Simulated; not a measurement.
# Dielectric response of AlP (110) films, part 4 of 5

Wanted: ε of zincblende AlP (110) by finite fields on slabs, and the band edges against the vacuum where run.

Plane-wave DFT, PBE, built-in PAW (the session's first sound run).

So far, gap on the k-mesh (eV): step 2 (relaxation, 10 atoms, units 5) 0.987; step 11 (single point on the relaxed film, 16 atoms, units 8) 1.19; step 12 (atoms held, 16 atoms, units 8, field 0.05 V/Å) 1.16; step 13 (single point, 16 atoms, units 8, field -0.05 V/Å) 1.16; step 15 (relaxation, 24 atoms, units 12) 1.18.

### Step 17. Single point on the relaxed film, 24 atoms, units 12

The next thickness, treated alike, so that differences show the interior and the faces cancel.

File input.yaml:

```yaml
crystal:
  lattice:
    - [3.86080303, 0.0, 0.0]
    - [0.0, 5.46, 0.0]
    - [0.0, 0.0, 39.234416639]
  atoms:
    - { symbol: Al, position: [0.5, 0.5642067521, 0.2370649894] }
    - { symbol: P, position: [0.0, 0.7692742911, 0.2205823805] }
    - { symbol: Al, position: [0.0, -0.0132752513, 0.2730620351] }
    - { symbol: P, position: [0.5, 0.2396897484, 0.2760004068] }
    - { symbol: Al, position: [0.5, 0.4914553231, 0.3259887288] }
    - { symbol: P, position: [0.0, 0.7458393876, 0.324585134] }
    - { symbol: Al, position: [0.0, -0.0097151012, 0.3748576166] }
    - { symbol: P, position: [0.5, 0.2426484901, 0.3755637034] }
    - { symbol: Al, position: [0.5, 0.4915502565, 0.4253264173] }
    - { symbol: P, position: [0.0, 0.7436409619, 0.4249792092] }
    - { symbol: Al, position: [0.0, -0.0087159822, 0.4749249457] }
    - { symbol: P, position: [0.5, 0.2434011485, 0.4751645565] }
    - { symbol: Al, position: [0.5, 0.4912840174, 0.5250750521] }
    - { symbol: P, position: [0.0, 0.7434011495, 0.5248354469] }
    - { symbol: Al, position: [0.0, -0.0084497465, 0.5746735808] }
    - { symbol: P, position: [0.5, 0.2436409615, 0.5750207937] }
    - { symbol: Al, position: [0.5, 0.4902848945, 0.6251423819] }
    - { symbol: P, position: [0.0, 0.7426484893, 0.6244362979] }
    - { symbol: Al, position: [0.0, -0.0085446833, 0.6740112703] }
    - { symbol: P, position: [0.5, 0.2458393845, 0.6754148662] }
    - { symbol: Al, position: [0.5, 0.4867247404, 0.7269379642] }
    - { symbol: P, position: [0.0, 0.7396897422, 0.7239995934] }
    - { symbol: Al, position: [0.0, 0.0642067439, 0.76293501] }
    - { symbol: P, position: [0.5, 0.2692742819, 0.7794176193] }
kpoints:
  mp_grid: { grid: [8, 6, 1] }
hamiltonian:
  xc: pbe
scf:
  occupations: { method: fixed }
  convergence: { dr2_threshold: 1.0e-09 }
efield:
  axis: 3
  dipole_correction: true
  ramp_position: 0.97
  ramp_width: 0.06
output:
  eigenvalues: true
  dos: { projected: true, e_range: [-7, 7] }
  write_potential: true
  write_density: true
  volumetric_format: npy
checkpoint:
  write: end12.run
  compress: false
  write_wavefunctions: false
```

Run with:

```console
$ dft run input.yaml --threads 4 --pin off --max-ram 12288MiB --backend cpu --events-out ev --progress --plain --runs-dir out
```

Numbers of over 12 decimals in the logs are rounded to 6 here.

The program printed:

```text
[...]
Crystal: 24 atoms, lattice volume = 827.061 Å³
Basis set: ecut = 420 eV, 16189 PW (Γ)
Bands: 72, of which v1, the nominal top of the filled ones, is band 48 counted from 1 (47 counted from 0)
Symmetry: 2 space group operations
k-points: 20 of 48 (time reversal used)
[...]
k-point 0: bands = [... 44 lower, 0.5977, 0.6164, 0.6793, 0.7102, 2.3541, 2.5883, 2.8897, 3.1928, ... 20 higher]
  k-point 1: bands = [... 44 lower, 0.4900, 0.4921, 0.4953, 0.5078, 2.5143, 2.7404, 3.0446, 3.3598, ... 20 higher]
  k-point 2: bands = [... 44 lower, 0.1120, 0.1191, 0.3407, 0.3547, 2.9291, 3.1118, 3.4144, 3.6312, ... 20 higher]
  k-point 19: bands = [... 44 lower, -0.1093, -0.1092, 0.2959, 0.2959, 2.9155, 2.9155, 3.7088, 3.7088, ... 20 higher]
[key lines of the parts left out:]
SCF converged after 10 iterations
Free energy (F): -15530.917881 eV
Fermi energy:    0.710199 eV
Dipole field:    D = 0.000011 V/Å  (p = 0.000048 e·Å, saw-weighted, corrected)
Work function:   Φ+ = 5.6361 eV   Φ− = 5.6365 eV
```

Run time: 51 s. Hardware: 4 threads of Arm Neoverse V2, shared host; peak memory 2.2 GiB; 3.4 min of CPU time.

Running mean over 1.93 Å of the planar mean; the ramp of the sawtooth is left out. The electron's electrostatic potential energy less the highest filled level by z:

```csv
z (Å),electron's electrostatic potential energy less the highest filled level (eV)
4,5.64
6,5.60
8,0.913
10,-3.14
12,-2.72
14,-2.72
16,-2.78
18,-2.77
20,-2.78
22,-2.78
24,-2.80
26,-2.75
28,-2.95
30,-2.56
32,4.45
34,5.63
```

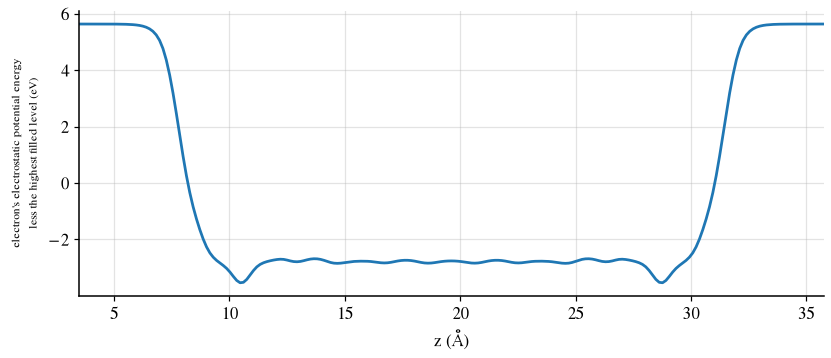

Electron's electrostatic potential energy less the highest filled level against z.

The gap is 1.18 eV, with the valence edge 5.64 eV and the conduction edge 4.46 eV under the upper vacuum level.

### Step 18. Single point, 24 atoms, units 12, field 0.05 V/Å

input.yaml: that of step 17 with these lines changed.

```diff
@@ -36,3 +36,3 @@
   occupations: { method: fixed }
-  convergence: { dr2_threshold: 1.0e-09 }
+  convergence: { dr2_threshold: 1.0e-10 }
 efield:
@@ -42,5 +42,4 @@
   ramp_width: 0.06
+  amplitude: 0.05
 output:
-  eigenvalues: true
-  dos: { projected: true, e_range: [-7, 7] }
   write_potential: true
@@ -48,5 +47 @@
   volumetric_format: npy
-checkpoint:
-  write: end12.run
-  compress: false
-  write_wavefunctions: false
```

The program printed:

```text
[...]
Crystal: 24 atoms, lattice volume = 827.061 Å³
Basis set: ecut = 420 eV, 16189 PW (Γ)
Bands: 72, of which v1, the nominal top of the filled ones, is band 48 counted from 1 (47 counted from 0)
Symmetry: 2 space group operations
k-points: 20 of 48 (time reversal used)
[...]
k-point 0: bands = [... 44 lower, 0.5939, 0.6249, 0.6692, 0.7299, 2.3486, 2.5903, 2.8906, 3.1852, ... 20 higher]
  k-point 1: bands = [... 44 lower, 0.4735, 0.4739, 0.5295, 0.5314, 2.5084, 2.7429, 3.0454, 3.3517, ... 20 higher]
  k-point 2: bands = [... 44 lower, 0.1235, 0.1555, 0.2975, 0.3988, 2.9203, 3.1173, 3.4150, 3.5899, ... 20 higher]
  k-point 19: bands = [... 44 lower, -0.1326, -0.0780, 0.2404, 0.3518, 2.8596, 2.9707, 3.6970, 3.7182, ... 20 higher]
[key lines of the parts left out:]
SCF converged after 14 iterations
Free energy (F): -15530.921003 eV
Fermi energy:    0.729887 eV
Dipole field:    D = 0.027325 V/Å  (p = 0.124891 e·Å, saw-weighted, corrected)
```

Elapsed: 56 s, on 4 threads; peak memory 2.2 GiB; 3.7 min of CPU time.

The dipole is 0.125 e·Å, and the gap on the mesh 1.104 eV.

### Step 19. Atoms held, 24 atoms, units 12, field -0.05 V/Å

input.yaml: that of step 18 with these lines changed.

```diff
@@ -42,3 +42,3 @@
   ramp_width: 0.06
-  amplitude: 0.05
+  amplitude: -0.05
 output:
```

The program printed:

```text
[...]
Crystal: 24 atoms, lattice volume = 827.061 Å³
Basis set: ecut = 420 eV, 16189 PW (Γ)
Bands: 72, of which v1, the nominal top of the filled ones, is band 48 counted from 1 (47 counted from 0)
Symmetry: 2 space group operations
k-points: 20 of 48 (time reversal used)
[...]
k-point 0: bands = [... 44 lower, 0.5939, 0.6249, 0.6692, 0.7299, 2.3486, 2.5903, 2.8906, 3.1852, ... 20 higher]
  k-point 1: bands = [... 44 lower, 0.4735, 0.4739, 0.5295, 0.5314, 2.5084, 2.7429, 3.0454, 3.3517, ... 20 higher]
  k-point 2: bands = [... 44 lower, 0.1235, 0.1555, 0.2975, 0.3988, 2.9203, 3.1173, 3.4150, 3.5899, ... 20 higher]
  k-point 19: bands = [... 44 lower, -0.1326, -0.0780, 0.2403, 0.3518, 2.8596, 2.9707, 3.6970, 3.7182, ... 20 higher]
[key lines of the parts left out:]
SCF converged after 14 iterations
Free energy (F): -15530.921003 eV
Fermi energy:    0.729885 eV
Dipole field:    D = -0.027324 V/Å  (p = -0.124886 e·Å, saw-weighted, corrected)
```

The job ended after 56 s (4 threads; peak memory 2.2 GiB; 3.7 min of CPU time).

The dipole is -0.125 e·Å, and the gap on the mesh 1.104 eV.

### Step 20. Response with the atoms held, 24 atoms, units 12

This step: plane-wave DFT, PBE, built-in PAW; response to a field along the normal, atoms held.

Local field over the applied field, running mean. From the potentials at -0.05 and 0.05 V/Å; running mean over 1.93 Å, taken twice. Local field over applied field against z:

```csv
z (Å),local field over applied field
4,0.999
6,0.931
8,0.410
10,0.0955
12,0.114
14,0.117
16,0.121
18,0.122
20,0.122
22,0.122
24,0.121
26,0.114
28,0.113
30,0.132
32,0.663
34,0.983
```

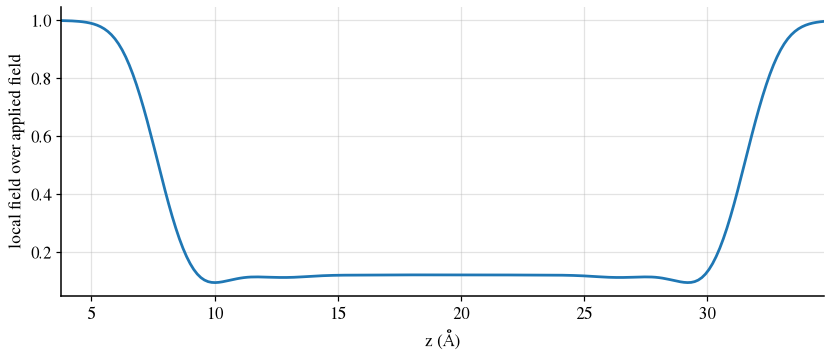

Local field over applied field, plotted against z.

The induced dipole is that of a conductor 21.44 Å thick.

### Step 21. Field on, atoms free, 24 atoms, units 12, field 0.05 V/Å

This step: plane-wave DFT, PBE, built-in PAW.

The same pair of relaxations in the field for this thickness.

input.yaml: that of step 19 with these lines changed.

```diff
@@ -42,3 +42,6 @@
   ramp_width: 0.06
-  amplitude: -0.05
+  amplitude: 0.05
+relax:
+  f_tol: 0.0006
+  max_steps: 70
 output:
```

The program printed:

```text
[...]
Crystal: 24 atoms, lattice volume = 827.061 Å³
Basis set: ecut = 420 eV, 16189 PW (Γ), exchange–correlation on 54×80×540 points (8 copies of the dense FFT grid, shifted against one another)
Bands: 72, of which v1, the nominal top of the filled ones, is band 48 counted from 1 (47 counted from 0)
Symmetry: 2 space group operations
k-points: 20 of 48 (time reversal used)
[...]
- { symbol: Al, position: [0.5, 0.490229, 0.625153] }
    - { symbol: P, position: [0.0, 0.742592, 0.624425] }
    - { symbol: Al, position: [0.0, -0.00860823, 0.674027] }
    - { symbol: P, position: [0.5, 0.245769, 0.675395] }
    - { symbol: Al, position: [0.5, 0.486623, 0.726947] }
    - { symbol: P, position: [0.0, 0.739638, 0.723995] }
    - { symbol: Al, position: [0.0, 0.064134, 0.762970] }
    - { symbol: P, position: [0.5, 0.269292, 0.779406] }
[key lines of the parts left out:]
SCF converged after 7 iterations
Free energy (F): -15530.921021 eV
Fermi energy:    0.723578 eV
Dipole field:    D = 0.028087 V/Å  (p = 0.128375 e·Å, saw-weighted, corrected)
```

It took 1.7 min on 4 threads; peak memory 1.8 GiB; 6.6 min of CPU time.

Hardly anything moved in the relaxation; the energy changed by under 0.2 meV an atom.

The relaxation took 3 steps and lowered the energy by 8.8e-5 eV; the largest force on the free atoms ends at 2.8e-4 eV/Å.

The dipole is 0.128 e·Å, and the gap on the mesh 1.121 eV.

### Step 22. Field on, atoms free, 24 atoms, units 12, field -0.05 V/Å

The opposite sign, again from the field-free geometry; the difference of the two cancels what relaxes without a field.

input.yaml: that of step 21 with these lines changed.

```diff
@@ -42,3 +42,3 @@
   ramp_width: 0.06
-  amplitude: 0.05
+  amplitude: -0.05
 relax:
```

The program printed:

```text
[...]
Crystal: 24 atoms, lattice volume = 827.061 Å³
Basis set: ecut = 420 eV, 16189 PW (Γ), exchange–correlation on 54×80×540 points (8 copies of the dense FFT grid, shifted against one another)
Bands: 72, of which v1, the nominal top of the filled ones, is band 48 counted from 1 (47 counted from 0)
Symmetry: 2 space group operations
k-points: 20 of 48 (time reversal used)
[...]
- { symbol: Al, position: [0.5, 0.490339, 0.625134] }
    - { symbol: P, position: [0.0, 0.742701, 0.624450] }
    - { symbol: Al, position: [0.0, -0.00848465, 0.673997] }
    - { symbol: P, position: [0.5, 0.245905, 0.675437] }
    - { symbol: Al, position: [0.5, 0.486831, 0.726931] }
    - { symbol: P, position: [0.0, 0.739754, 0.724009] }
    - { symbol: Al, position: [0.0, 0.064334, 0.762909] }
    - { symbol: P, position: [0.5, 0.269309, 0.779435] }
[key lines of the parts left out:]
SCF converged after 7 iterations
Free energy (F): -15530.921021 eV
Fermi energy:    0.723575 eV
Dipole field:    D = -0.028085 V/Å  (p = -0.128365 e·Å, saw-weighted, corrected)
```

The job ended after 100 s (4 threads; peak memory 1.8 GiB; 6.6 min of CPU time).

Hardly anything moved in the relaxation; the energy changed by under 0.2 meV an atom.

The relaxation took 3 steps and lowered the energy by 8.8e-5 eV; the largest force on the free atoms ends at 2.8e-4 eV/Å.

The dipole is -0.128 e·Å, and the gap on the mesh 1.121 eV.

### Step 23. Response with the atoms relaxed, 24 atoms, units 12

This step: plane-wave DFT, PBE, built-in PAW; response to a field along the normal, atoms relaxed.

Numbers from this step:

```yaml
equivalent_conductor_thickness_p_eps_0ae: 22.04 Å
inner_field_over_outer_field: 0.09613
local_eps_in_the_middle: 10.40
```

Local field over the applied field, running mean. From the potentials at -0.05 and 0.05 V/Å; running mean over 1.93 Å, taken twice. Table of local field over applied field by z:

```csv
z (Å),local field over applied field
4,0.999
6,0.927
8,0.425
10,0.0268
12,0.113
14,0.0873
16,0.0979
18,0.0928
20,0.0968
22,0.0936
24,0.0952
26,0.0946
28,0.101
30,0.0739
32,0.671
34,0.983
```

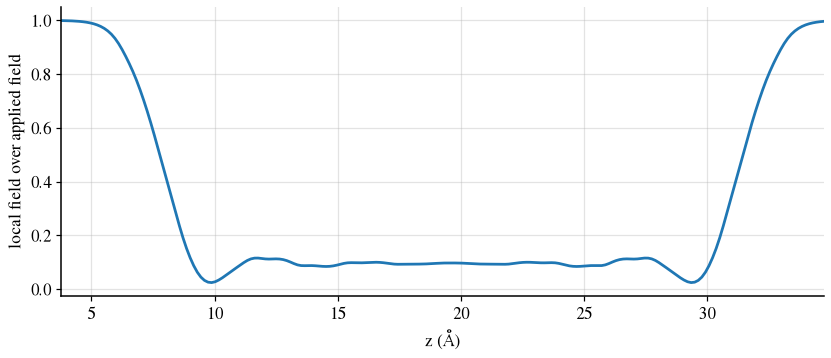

Local field over applied field against z.

The induced dipole is that of a conductor 22.04 Å thick.

### Step 24. Electronic ε from the series

This step: plane-wave DFT, PBE, built-in PAW; permittivity from the thickness series, atoms held.

Each added layer adds t(1 − 1/ε) to the dipole term, so the slope against thickness gives ε without a choice of where the film ends.

This step gave:

```yaml
slope: 0.8776
intercept_of_the_fit: 2.200 Å
eps_of_the_interior: 8.168
```

The equivalent conductor thickness by distance between the outer atoms:

```csv
distance between the outer atoms (Å),equivalent conductor thickness (Å)
8.21,9.40
14.10,14.6
21.93,21.4
```

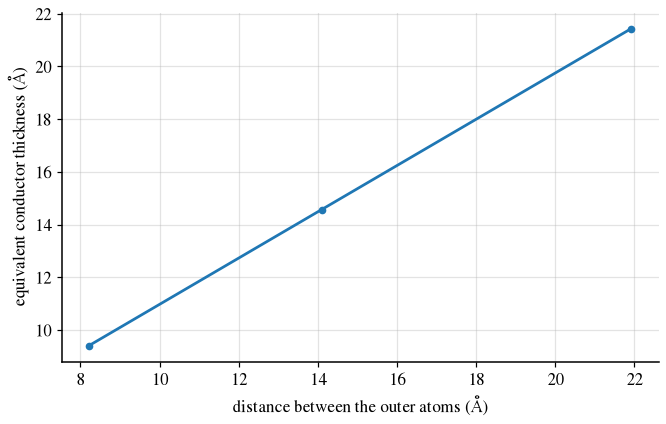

Equivalent conductor thickness, plotted against distance between the outer atoms.

By hand, from the thinnest and the thickest film: slope = (21.441 − 9.401) / (21.926 − 8.206) = 0.878, so ε = 1/(1 − 0.878) = 8.17.

### Step 25. Static ε from the series

This step: plane-wave DFT, PBE, built-in PAW; permittivity from the thickness series, atoms relaxed.

The same fit for the relaxed films. The nearer its slope lies to 1, the more ε hangs on small errors.

Numbers from this step:

```
slope                : 0.9028
intercept of the fit : 2.244 Å
ε of the interior    : 10.29
```

Equivalent conductor thickness against distance between the outer atoms:

```csv
distance between the outer atoms (Å),equivalent conductor thickness (Å)
8.21,9.65
21.93,22.0
```

By hand, from the thinnest and the thickest film: slope = (22.039 − 9.653) / (21.926 − 8.206) = 0.903, so ε = 1/(1 − 0.903) = 10.3. One nm of such a film has the capacitance of 3.9/10.3 = 0.38 nm of SiO₂ (its equivalent oxide thickness).

### Step 26. The bulk crystal

This step: plane-wave DFT, PBE, built-in PAW.

System of this step: zincblende AlP. Symmetry: F-43m, No. 216, cubic system. Conventional cell: a = 5.460 Å, b = 5.460 Å, c = 5.460 Å, α = 90.00°, β = 90.00°, γ = 90.00°. Nearest to Al lie 4 P at 2.36 Å. P has 4 Al at 2.36 Å nearest. Farther neighbours are not listed.

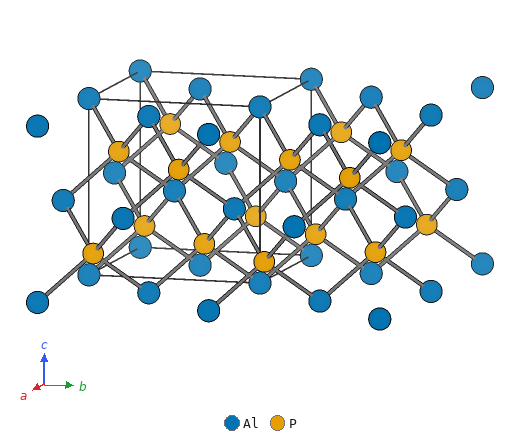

The cell of this step (aluminium blue, phosphorus orange). Bonds to atoms that aren't drawn are left out. 2×2×1 conventional cells are drawn. Some periodic images of atoms are drawn too.

Band edges are better read in the bulk than in a thin slab, where confinement and surface states shift them. The bulk run gives them against its mean potential.

File input.yaml:

```yaml
crystal:
  lattice:
    - [0.0, 2.73, 2.73]
    - [2.73, 0.0, 2.73]
    - [2.73, 2.73, 0.0]
  atoms:
    - { symbol: Al, position: [0.0, 0.0, 0.0] }
    - { symbol: P, position: [0.25, 0.25, 0.25] }
kpoints:
  mp_grid: { grid: [10, 10, 10] }
  band_path: { path: [VBM, CBM], npoints: 1 }
hamiltonian:
  xc: pbe
scf:
  occupations: { method: fixed }
  convergence: { dr2_threshold: 1.0e-09 }
output:
  eigenvalues: true
checkpoint:
  write: bulk.run
  compress: false
  write_wavefunctions: false
```

The program printed:

```text
[...]
Crystal: 2 atoms, lattice volume = 40.693 Å³
Basis set: ecut = 420 eV, 821 PW (Γ)
Bands: 8, of which v1, the nominal top of the filled ones, is band 4 counted from 1 (3 counted from 0)
Symmetry: 24 space group operations
[...]
k-points: 47 of 1000 (time reversal used)
[...]
SCF iter   1: F=—  HF=-1294.436837 eV  |F-HF|=—  |Δ(HF+E_count)|=         —  Δρ=1.26e-3  dr2=1.06e-3  ethr=1.77e-3  ⟨swp⟩=5.3  Hψ=2751  notcnv=0  defer=85
[...]
SCF iter   7: F=-1294.436640 eV  HF=-1294.436640 eV  |F-HF|=2.30e-11  |Δ(HF+E_count)|=  4.19e-10  Δρ=2.58e-7  dr2=3.68e-11  ethr=1.25e-11  ⟨swp⟩=5.9  Hψ=2130  notcnv=0
SCF 1 converged in 7 iterations: F = -1294.436640 eV  dr2 = 3.68e-11
[...]
SCF converged after 7 iterations
Free energy (F): -1294.436640 eV
[...]
Internal energy: -1294.436640 eV  (E = F + TS)
E sigma→0 (E₀):  -1294.436640 eV
Fermi energy:    5.044102 eV
[...]
--- Band table (eV; the first three rows and the last of 47) ---
[...]
```

Run time: 1.1 s. Hardware: 4 threads; peak memory 0.29 GiB.

Numbers from this step:

```yaml
gap_on_the_k_mesh: 1.582 eV
gap_along_the_path: 1.582 eV
smallest_direct_gap_along_the_path: 3.308 eV
gap_the_smaller_of_path_and_mesh: 1.582 eV
```

The gap is 1.58 eV.

### Step 27. Band edges against the vacuum, levels PBE

This step: plane-wave DFT, PBE, built-in PAW; band edges against the vacuum, bulk levels by PBE.

System of this step: AlP (110), 12 units. The cell holds 24 atoms: 12 Al and 12 P. Its edges and angles: a = 3.861 Å, b = 5.460 Å, c = 39.234 Å, α = 90.0°, β = 90.0°, γ = 90.0°. It derives from AlP (zincblende AlP). Vacuum lies along c.

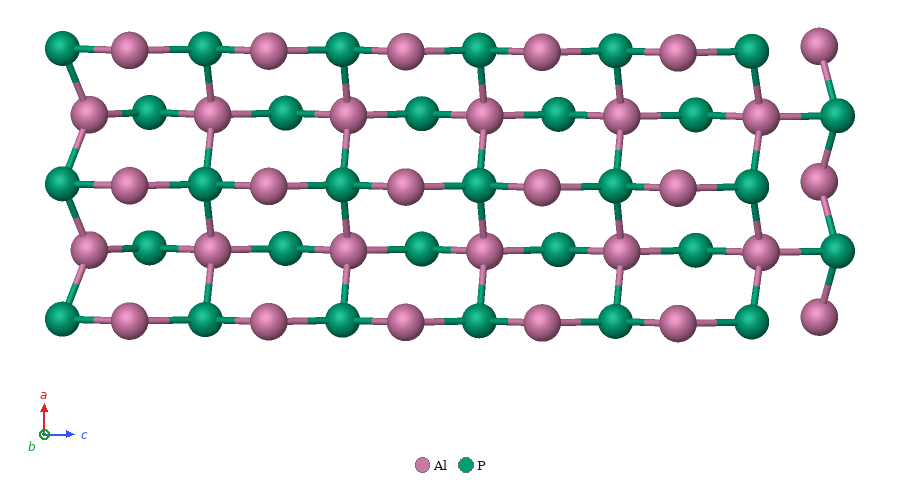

The cell of this step (aluminium pink, phosphorus teal). 2×1×1 cells are drawn. Some periodic images of atoms are drawn too.

The averaged potential in the middle of the thickest slab ties the bulk's levels to the vacuum level.

File align.yaml:

```yaml
surface:
  bulk: { run: bulk.run }
  slab: { run: end12.run, axis: 3 }
  face: plus
  period: 1.9304
```

Run with:

```console
$ dft align-bands align.yaml -- --threads 4 --pin off
```

The program printed:

```text
plus face
ionisation energy 5.577 eV
electron affinity 3.995 eV
  bulk: levels by pbe on the potential of pbe; from 18.65 to 20.58 Å its average varies by 0.0789 eV and climbs by -0.0000; the bulk's density to 1.44 % (its layers are strained against the bulk's: take a thicker slab or side, or run the bulk at their strain)
  vacuum: slopes by 0.0000 eV/Å; line-up 8.4343 eV
  the slab's own level stands -0.059 eV from the bulk's
  of the slab's run: its band edges are its mesh's, and a band can turn off it. A run with kpoints.band_path: { path: [VBM, CBM], npoints: 1 } finds the zone's; the potential's macroscopic average varies by 0.0789 eV from 18.652 to 20.582 Å, more than 0.03 eV: the crystal is too thin there to have an interior, or the window reaches out of it, or the period is not the layers'
```

Elapsed: 0.05 s, on 4 threads.

Numbers from this step:

| Quantity | Value |
| --- | --- |
| ionisation energy | 5.577 eV |
| electron affinity | 3.995 eV |
| slab level shift | -0.05902 eV |

Check by hand: ionisation energy less affinity, 5.58 − (4.00) = 1.58 eV, is the bulk gap at this level.

The program warns that the averaged potential varies by 0.08 eV in the slab's middle, which these edges carry as an error.

[end of part 4 of 5]

[Logs are printed without paths, hosts, clocks, repeated set-up lines and the standing remarks that a program may print on its own settings, such as how far it seeks lower states.]

[Hosts, paths, dates, database ids (printed as entryN), source tags and the programs' standing remarks are cut or masked in the printed files.]

[Maps of the electrostatic potential energy from the program leave out the sawtooth potential of an applied field or a dipole correction, so their vacuum need not be flat; planar profiles and work functions include it.]
